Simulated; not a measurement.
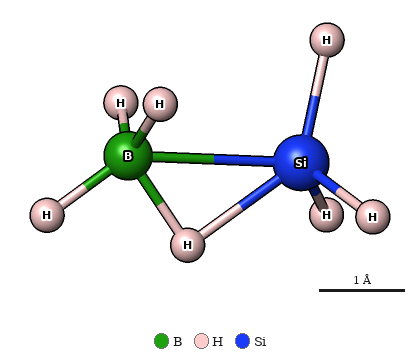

Figure 1. The starting structure (ball-and-stick view, seen at a tilt). Bond lengths as drawn: B–H 1.21 to 1.28 Å, B–Si 2.10 Å and H–Si 1.49 to 1.69 Å.

# Molecular dynamics, with input and output: BSiH$_{7}$ (part 1 of 3)

BSiH$_{7}$, computed with RKS r2SCAN-D4/def2-SVP.

It belongs to a series of runs on one base structure; here: dynamics from the highest image of the converged band.

Log:
```
Engine: dft, x86_64-unknown-linux-gnu
Functional definition: r2SCAN
  parameter k0 = 0.174
  parameter k1 = 0.065
  parameter a1 = 4.9479
  exchange = r2scan_x(k0 = k0, k1 = k1, a1 = a1)
  correlation = r2scan_c
756 factors; their error is unknown
mean field evaluation 1: about -8659.4144 eV, gradient 2.8e1 eV
mean field evaluation 2: about -8659.0432 eV, gradient 2.9e1 eV
mean field evaluation 4: about -8662.2198 eV, gradient 8.5e-1 eV
mean field evaluation 8: about -8662.1810 eV, gradient 1.1e-1 eV
mean field -8662.18104496 eV, -318.3292819650 hartree, gradient 2.9e-5 eV, S^2 0.000000; 0 other end points of the search recorded, 0 dependent functions left out
the calculation of the forces begins
reference -8662.18105439 eV, -318.3292823118 hartree; 13, 13 occupied and 54, 54 virtual orbitals, 756 factors
md step     0: t =     0.00 fs  T =   300.0 K  F+E_penalty+E_count = -8662.20945882 eV  E_kin = 0.271446 eV  conserved = -8661.93801283 eV  (23 SCF iters)
these checks for a lower state are left out or cut short: starts, cluster_reference, orbital_swaps, neighbouring_geometries, increment
756 factors; their error is unknown
mean field evaluation 16: about -8662.2172 eV, gradient 6.7e-1 eV
mean field -8662.17721508 eV, -318.3291412198 hartree, gradient 1.1e-5 eV, S^2 0.000000; 0 other end points of the search recorded, 0 dependent functions left out
the calculation of the forces begins
reference -8662.17722452 eV, -318.3291415665 hartree; 13, 13 occupied and 54, 54 virtual orbitals, 756 factors
md step     1: t =     0.50 fs  T =   295.8 K  F+E_penalty+E_count = -8662.20561547 eV  E_kin = 0.267631 eV  conserved = -8661.93798453 eV  (27 SCF iters)
[... from here on the SCF iterations and repeated set-up lines of each step are left out, up to the last step ...]
md step     2: t =     1.00 fs  T =   283.5 K  F+E_penalty+E_count = -8662.19444450 eV  E_kin = 0.256557 eV  conserved = -8661.93788749 eV  (27 SCF iters)
md step     3: t =     1.50 fs  T =   265.0 K  F+E_penalty+E_count = -8662.17749860 eV  E_kin = 0.239761 eV  conserved = -8661.93773760 eV  (27 SCF iters)
md step     4: t =     2.00 fs  T =   242.7 K  F+E_penalty+E_count = -8662.15714975 eV  E_kin = 0.219584 eV  conserved = -8661.93756556 eV  (27 SCF iters)
md step     5: t =     2.50 fs  T =   219.6 K  F+E_penalty+E_count = -8662.13611639 eV  E_kin = 0.198709 eV  conserved = -8661.93740724 eV  (27 SCF iters)
md step     6: t =     3.00 fs  T =   198.5 K  F+E_penalty+E_count = -8662.11689080 eV  E_kin = 0.179594 eV  conserved = -8661.93729712 eV  (27 SCF iters)
md step     7: t =     3.50 fs  T =   181.2 K  F+E_penalty+E_count = -8662.10121243 eV  E_kin = 0.163957 eV  conserved = -8661.93725564 eV  (27 SCF iters)
md step     8: t =     4.00 fs  T =   168.5 K  F+E_penalty+E_count = -8662.08975202 eV  E_kin = 0.152468 eV  conserved = -8661.93728356 eV  (27 SCF iters)
md step     9: t =     4.50 fs  T =   160.0 K  F+E_penalty+E_count = -8662.08209569 eV  E_kin = 0.144733 eV  conserved = -8661.93736300 eV  (27 SCF iters)
md step    10: t =     5.00 fs  T =   154.2 K  F+E_penalty+E_count = -8662.07701623 eV  E_kin = 0.139552 eV  conserved = -8661.93746454 eV  (27 SCF iters)
md step    11: t =     5.50 fs  T =   149.6 K  F+E_penalty+E_count = -8662.07292353 eV  E_kin = 0.135366 eV  conserved = -8661.93755774 eV  (27 SCF iters)
md step    12: t =     6.00 fs  T =   144.5 K  F+E_penalty+E_count = -8662.06834014 eV  E_kin = 0.130721 eV  conserved = -8661.93761914 eV  (27 SCF iters)
md step    13: t =     6.50 fs  T =   137.7 K  F+E_penalty+E_count = -8662.06227129 eV  E_kin = 0.124634 eV  conserved = -8661.93763730 eV  (27 SCF iters)
md step    14: t =     7.00 fs  T =   129.1 K  F+E_penalty+E_count = -8662.05439453 eV  E_kin = 0.116783 eV  conserved = -8661.93761196 eV  (26 SCF iters)
md step    15: t =     7.50 fs  T =   118.8 K  F+E_penalty+E_count = -8662.04506840 eV  E_kin = 0.107515 eV  conserved = -8661.93755319 eV  (26 SCF iters)
md step    16: t =     8.00 fs  T =   108.0 K  F+E_penalty+E_count = -8662.03519390 eV  E_kin = 0.097719 eV  conserved = -8661.93747456 eV  (26 SCF iters)
md step    17: t =     8.50 fs  T =    97.9 K  F+E_penalty+E_count = -8662.02599768 eV  E_kin = 0.088606 eV  conserved = -8661.93739148 eV  (24 SCF iters)
md step    18: t =     9.00 fs  T =    90.0 K  F+E_penalty+E_count = -8662.01878503 eV  E_kin = 0.081466 eV  conserved = -8661.93731878 eV  (27 SCF iters)
md step    19: t =     9.50 fs  T =    85.6 K  F+E_penalty+E_count = -8662.01470406 eV  E_kin = 0.077436 eV  conserved = -8661.93726856 eV  (27 SCF iters)
md step    20: t =    10.00 fs  T =    85.4 K  F+E_penalty+E_count = -8662.01454895 eV  E_kin = 0.077299 eV  conserved = -8661.93724950 eV  (28 SCF iters)
md step    21: t =    10.50 fs  T =    89.9 K  F+E_penalty+E_count = -8662.01861777 eV  E_kin = 0.081352 eV  conserved = -8661.93726611 eV  (27 SCF iters)
md step    22: t =    11.00 fs  T =    98.7 K  F+E_penalty+E_count = -8662.02663879 eV  E_kin = 0.089321 eV  conserved = -8661.93731819 eV  (27 SCF iters)
md step    23: t =    11.50 fs  T =   110.9 K  F+E_penalty+E_count = -8662.03777654 eV  E_kin = 0.100377 eV  conserved = -8661.93739994 eV  (27 SCF iters)
md step    24: t =    12.00 fs  T =   125.1 K  F+E_penalty+E_count = -8662.05072747 eV  E_kin = 0.113227 eV  conserved = -8661.93750019 eV  (27 SCF iters)
md step    25: t =    12.50 fs  T =   139.6 K  F+E_penalty+E_count = -8662.06390292 eV  E_kin = 0.126300 eV  conserved = -8661.93760251 eV  (27 SCF iters)
md step    26: t =    13.00 fs  T =   152.5 K  F+E_penalty+E_count = -8662.07568572 eV  E_kin = 0.137997 eV  conserved = -8661.93768885 eV  (28 SCF iters)
md step    27: t =    13.50 fs  T =   162.4 K  F+E_penalty+E_count = -8662.08471739 eV  E_kin = 0.146975 eV  conserved = -8661.93774225 eV  (27 SCF iters)
md step    28: t =    14.00 fs  T =   168.4 K  F+E_penalty+E_count = -8662.09016055 eV  E_kin = 0.152409 eV  conserved = -8661.93775169 eV  (27 SCF iters)
md step    29: t =    14.50 fs  T =   170.4 K  F+E_penalty+E_count = -8662.09186663 eV  E_kin = 0.154151 eV  conserved = -8661.93771604 eV  (27 SCF iters)
md step    30: t =    15.00 fs  T =   168.8 K  F+E_penalty+E_count = -8662.09039026 eV  E_kin = 0.152745 eV  conserved = -8661.93764566 eV  (27 SCF iters)
md step    31: t =    15.50 fs  T =   165.0 K  F+E_penalty+E_count = -8662.08682641 eV  E_kin = 0.149266 eV  conserved = -8661.93756029 eV  (27 SCF iters)
md step    32: t =    16.00 fs  T =   160.3 K  F+E_penalty+E_count = -8662.08250301 eV  E_kin = 0.145019 eV  conserved = -8661.93748365 eV  (27 SCF iters)
md step    33: t =    16.50 fs  T =   156.0 K  F+E_penalty+E_count = -8662.07861606 eV  E_kin = 0.141181 eV  conserved = -8661.93743535 eV  (27 SCF iters)
md step    34: t =    17.00 fs  T =   153.1 K  F+E_penalty+E_count = -8662.07592679 eV  E_kin = 0.138502 eV  conserved = -8661.93742501 eV  (27 SCF iters)
md step    35: t =    17.50 fs  T =   151.6 K  F+E_penalty+E_count = -8662.07461621 eV  E_kin = 0.137168 eV  conserved = -8661.93744792 eV  (24 SCF iters)
md step    36: t =    18.00 fs  T =   151.2 K  F+E_penalty+E_count = -8662.07434145 eV  E_kin = 0.136851 eV  conserved = -8661.93749054 eV  (27 SCF iters)
md step    37: t =    18.50 fs  T =   151.3 K  F+E_penalty+E_count = -8662.07444396 eV  E_kin = 0.136909 eV  conserved = -8661.93753502 eV  (27 SCF iters)
md step    38: t =    19.00 fs  T =   151.0 K  F+E_penalty+E_count = -8662.07422311 eV  E_kin = 0.136657 eV  conserved = -8661.93756622 eV  (27 SCF iters)
md step    39: t =    19.50 fs  T =   149.9 K  F+E_penalty+E_count = -8662.07317238 eV  E_kin = 0.135596 eV  conserved = -8661.93757598 eV  (27 SCF iters)
md step    40: t =    20.00 fs  T =   147.6 K  F+E_penalty+E_count = -8662.07111262 eV  E_kin = 0.133549 eV  conserved = -8661.93756382 eV  (28 SCF iters)
md step    41: t =    20.50 fs  T =   144.4 K  F+E_penalty+E_count = -8662.06820756 eV  E_kin = 0.130673 eV  conserved = -8661.93753502 eV  (27 SCF iters)
md step    42: t =    21.00 fs  T =   140.8 K  F+E_penalty+E_count = -8662.06488780 eV  E_kin = 0.127390 eV  conserved = -8661.93749776 eV  (28 SCF iters)
md step    43: t =    21.50 fs  T =   137.3 K  F+E_penalty+E_count = -8662.06172683 eV  E_kin = 0.124267 eV  conserved = -8661.93745986 eV  (27 SCF iters)
md step    44: t =    22.00 fs  T =   134.7 K  F+E_penalty+E_count = -8662.05931263 eV  E_kin = 0.121884 eV  conserved = -8661.93742888 eV  (26 SCF iters)
md step    45: t =    22.50 fs  T =   133.4 K  F+E_penalty+E_count = -8662.05813492 eV  E_kin = 0.120726 eV  conserved = -8661.93740918 eV  (27 SCF iters)
md step    46: t =    23.00 fs  T =   133.8 K  F+E_penalty+E_count = -8662.05850763 eV  E_kin = 0.121104 eV  conserved = -8661.93740340 eV  (27 SCF iters)
md step    47: t =    23.50 fs  T =   136.1 K  F+E_penalty+E_count = -8662.06052236 eV  E_kin = 0.123110 eV  conserved = -8661.93741264 eV  (26 SCF iters)
md step    48: t =    24.00 fs  T =   139.9 K  F+E_penalty+E_count = -8662.06403141 eV  E_kin = 0.126595 eV  conserved = -8661.93743601 eV  (26 SCF iters)
md step    49: t =    24.50 fs  T =   145.0 K  F+E_penalty+E_count = -8662.06866166 eV  E_kin = 0.131191 eV  conserved = -8661.93747089 eV  (26 SCF iters)
md step    50: t =    25.00 fs  T =   150.7 K  F+E_penalty+E_count = -8662.07385871 eV  E_kin = 0.136346 eV  conserved = -8661.93751256 eV  (26 SCF iters)
md step    51: t =    25.50 fs  T =   156.3 K  F+E_penalty+E_count = -8662.07896339 eV  E_kin = 0.141409 eV  conserved = -8661.93755437 eV  (26 SCF iters)
md step    52: t =    26.00 fs  T =   161.1 K  F+E_penalty+E_count = -8662.08331876 eV  E_kin = 0.145730 eV  conserved = -8661.93758839 eV  (26 SCF iters)
md step    53: t =    26.50 fs  T =   164.4 K  F+E_penalty+E_count = -8662.08639764 eV  E_kin = 0.148791 eV  conserved = -8661.93760628 eV  (24 SCF iters)
md step    54: t =    27.00 fs  T =   166.1 K  F+E_penalty+E_count = -8662.08793034 eV  E_kin = 0.150328 eV  conserved = -8661.93760208 eV  (27 SCF iters)
md step    55: t =    27.50 fs  T =   166.2 K  F+E_penalty+E_count = -8662.08799504 eV  E_kin = 0.150421 eV  conserved = -8661.93757441 eV  (27 SCF iters)
md step    56: t =    28.00 fs  T =   165.2 K  F+E_penalty+E_count = -8662.08703223 eV  E_kin = 0.149503 eV  conserved = -8661.93752898 eV  (27 SCF iters)
md step    57: t =    28.50 fs  T =   163.9 K  F+E_penalty+E_count = -8662.08575067 eV  E_kin = 0.148272 eV  conserved = -8661.93747867 eV  (27 SCF iters)
md step    58: t =    29.00 fs  T =   163.0 K  F+E_penalty+E_count = -8662.08492544 eV  E_kin = 0.147485 eV  conserved = -8661.93744082 eV  (27 SCF iters)
md step    59: t =    29.50 fs  T =   163.2 K  F+E_penalty+E_count = -8662.08513189 eV  E_kin = 0.147700 eV  conserved = -8661.93743162 eV  (27 SCF iters)
md step    60: t =    30.00 fs  T =   164.7 K  F+E_penalty+E_count = -8662.08649892 eV  E_kin = 0.149039 eV  conserved = -8661.93746032 eV  (27 SCF iters)
md step    61: t =    30.50 fs  T =   166.9 K  F+E_penalty+E_count = -8662.08857328 eV  E_kin = 0.151049 eV  conserved = -8661.93752460 eV  (27 SCF iters)
md step    62: t =    31.00 fs  T =   168.8 K  F+E_penalty+E_count = -8662.09035952 eV  E_kin = 0.152749 eV  conserved = -8661.93761026 eV  (28 SCF iters)
md step    63: t =    31.50 fs  T =   168.9 K  F+E_penalty+E_count = -8662.09053928 eV  E_kin = 0.152844 eV  conserved = -8661.93769525 eV  (27 SCF iters)
md step    64: t =    32.00 fs  T =   165.8 K  F+E_penalty+E_count = -8662.08781130 eV  E_kin = 0.150055 eV  conserved = -8661.93775658 eV  (27 SCF iters)
md step    65: t =    32.50 fs  T =   158.6 K  F+E_penalty+E_count = -8662.08125103 eV  E_kin = 0.143476 eV  conserved = -8661.93777513 eV  (27 SCF iters)
md step    66: t =    33.00 fs  T =   146.8 K  F+E_penalty+E_count = -8662.07059565 eV  E_kin = 0.132853 eV  conserved = -8661.93774286 eV  (28 SCF iters)
md step    67: t =    33.50 fs  T =   131.2 K  F+E_penalty+E_count = -8662.05637349 eV  E_kin = 0.118711 eV  conserved = -8661.93766295 eV  (27 SCF iters)
md step    68: t =    34.00 fs  T =   113.1 K  F+E_penalty+E_count = -8662.03985462 eV  E_kin = 0.102305 eV  conserved = -8661.93754928 eV  (27 SCF iters)
md step    69: t =    34.50 fs  T =    94.4 K  F+E_penalty+E_count = -8662.02283402 eV  E_kin = 0.085411 eV  conserved = -8661.93742308 eV  (27 SCF iters)
md step    70: t =    35.00 fs  T =    77.4 K  F+E_penalty+E_count = -8662.00729875 eV  E_kin = 0.069990 eV  conserved = -8661.93730855 eV  (27 SCF iters)
md step    71: t =    35.50 fs  T =    63.9 K  F+E_penalty+E_count = -8661.99505150 eV  E_kin = 0.057824 eV  conserved = -8661.93722705 eV  (24 SCF iters)
md step    72: t =    36.00 fs  T =    55.5 K  F+E_penalty+E_count = -8661.98737511 eV  E_kin = 0.050182 eV  conserved = -8661.93719287 eV  (20 SCF iters)
md step    73: t =    36.50 fs  T =    52.6 K  F+E_penalty+E_count = -8661.98480955 eV  E_kin = 0.047600 eV  conserved = -8661.93720941 eV  (21 SCF iters)
md step    74: t =    37.00 fs  T =    55.1 K  F+E_penalty+E_count = -8661.98709084 eV  E_kin = 0.049820 eV  conserved = -8661.93727097 eV  (28 SCF iters)
md step    75: t =    37.50 fs  T =    61.8 K  F+E_penalty+E_count = -8661.99324936 eV  E_kin = 0.055887 eV  conserved = -8661.93736237 eV  (28 SCF iters)
md step    76: t =    38.00 fs  T =    71.1 K  F+E_penalty+E_count = -8662.00184198 eV  E_kin = 0.064378 eV  conserved = -8661.93746426 eV  (27 SCF iters)
md step    77: t =    38.50 fs  T =    81.4 K  F+E_penalty+E_count = -8662.01125445 eV  E_kin = 0.073697 eV  conserved = -8661.93755716 eV  (27 SCF iters)
md step    78: t =    39.00 fs  T =    91.1 K  F+E_penalty+E_count = -8662.02001086 eV  E_kin = 0.082386 eV  conserved = -8661.93762451 eV  (27 SCF iters)
md step    79: t =    39.50 fs  T =    98.8 K  F+E_penalty+E_count = -8662.02703765 eV  E_kin = 0.089382 eV  conserved = -8661.93765524 eV  (27 SCF iters)
md step    80: t =    40.00 fs  T =   104.1 K  F+E_penalty+E_count = -8662.03184322 eV  E_kin = 0.094198 eV  conserved = -8661.93764472 eV  (27 SCF iters)
md step    81: t =    40.50 fs  T =   107.2 K  F+E_penalty+E_count = -8662.03459010 eV  E_kin = 0.096994 eV  conserved = -8661.93759609 eV  (27 SCF iters)
md step    82: t =    41.00 fs  T =   108.9 K  F+E_penalty+E_count = -8662.03604410 eV  E_kin = 0.098524 eV  conserved = -8661.93752002 eV  (27 SCF iters)
md step    83: t =    41.50 fs  T =   110.5 K  F+E_penalty+E_count = -8662.03740185 eV  E_kin = 0.099968 eV  conserved = -8661.93743419 eV  (27 SCF iters)
md step    84: t =    42.00 fs  T =   113.5 K  F+E_penalty+E_count = -8662.04001279 eV  E_kin = 0.102653 eV  conserved = -8661.93735962 eV  (27 SCF iters)
md step    85: t =    42.50 fs  T =   119.1 K  F+E_penalty+E_count = -8662.04504440 eV  E_kin = 0.107728 eV  conserved = -8661.93731686 eV  (27 SCF iters)
md step    86: t =    43.00 fs  T =   128.0 K  F+E_penalty+E_count = -8662.05316224 eV  E_kin = 0.115842 eV  conserved = -8661.93732005 eV  (27 SCF iters)
md step    87: t =    43.50 fs  T =   140.3 K  F+E_penalty+E_count = -8662.06431206 eV  E_kin = 0.126940 eV  conserved = -8661.93737236 eV  (27 SCF iters)
md step    88: t =    44.00 fs  T =   155.0 K  F+E_penalty+E_count = -8662.07767175 eV  E_kin = 0.140207 eV  conserved = -8661.93746460 eV  (27 SCF iters)
md step    89: t =    44.50 fs  T =   170.4 K  F+E_penalty+E_count = -8662.09179486 eV  E_kin = 0.154217 eV  conserved = -8661.93757753 eV  (27 SCF iters)
md step    90: t =    45.00 fs  T =   184.8 K  F+E_penalty+E_count = -8662.10490919 eV  E_kin = 0.167222 eV  conserved = -8661.93768730 eV  (24 SCF iters)
md step    91: t =    45.50 fs  T =   196.2 K  F+E_penalty+E_count = -8662.11528907 eV  E_kin = 0.177517 eV  conserved = -8661.93777167 eV  (27 SCF iters)
md step    92: t =    46.00 fs  T =   203.1 K  F+E_penalty+E_count = -8662.12160467 eV  E_kin = 0.183790 eV  conserved = -8661.93781497 eV  (28 SCF iters)
md step    93: t =    46.50 fs  T =   204.9 K  F+E_penalty+E_count = -8662.12317063 eV  E_kin = 0.185359 eV  conserved = -8661.93781128 eV  (27 SCF iters)
md step    94: t =    47.00 fs  T =   201.5 K  F+E_penalty+E_count = -8662.12004912 eV  E_kin = 0.182286 eV  conserved = -8661.93776274 eV  (28 SCF iters)
md step    95: t =    47.50 fs  T =   193.8 K  F+E_penalty+E_count = -8662.11301189 eV  E_kin = 0.175332 eV  conserved = -8661.93767950 eV  (27 SCF iters)
md step    96: t =    48.00 fs  T =   183.3 K  F+E_penalty+E_count = -8662.10338437 eV  E_kin = 0.165808 eV  conserved = -8661.93757597 eV  (27 SCF iters)
md step    97: t =    48.50 fs  T =   171.7 K  F+E_penalty+E_count = -8662.09281708 eV  E_kin = 0.155348 eV  conserved = -8661.93746873 eV  (28 SCF iters)
md step    98: t =    49.00 fs  T =   161.0 K  F+E_penalty+E_count = -8662.08302339 eV  E_kin = 0.145650 eV  conserved = -8661.93737366 eV  (27 SCF iters)
```

Cost: the r2SCAN-D4/def2-SVP dynamics run behind this (9 atoms in its input) took 2.8 min of wall time on one thread of AMD EPYC 9R45 (Zen 5), with a peak memory of 0.14 GiB. Command: `dft run input.yaml --threads 1 --pin off --max-ram 2048MiB --backend cpu --events-out ev --progress --plain --runs-dir out`. The host was shared, and the program was a development build.
